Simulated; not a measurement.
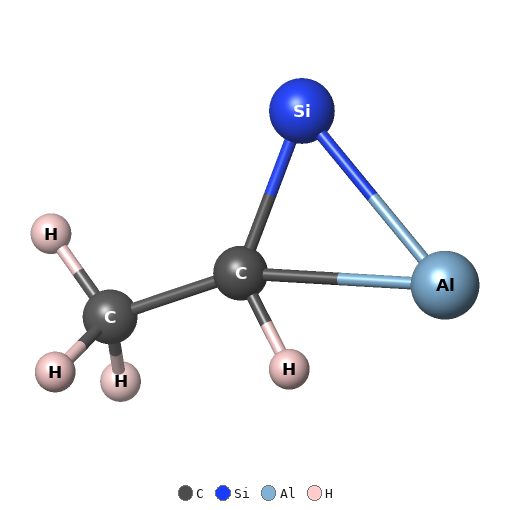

Charge −1, singlet. The geometry was computed by an optimisation with PBE0-D4/def2-TZVPD. No frequency run is at hand to confirm it as a minimum. Method: RKS r2SCAN-D4/def2-TZVPPD.

**Estimate the dispersion correction.**

−5.1 kJ/mol.

Cost: the r2SCAN-D4/def2-TZVPPD run behind this (8 atoms in its input) needed 6 s of wall time on 2 threads of Arm Neoverse V2. The host was shared, and the program was a development build.
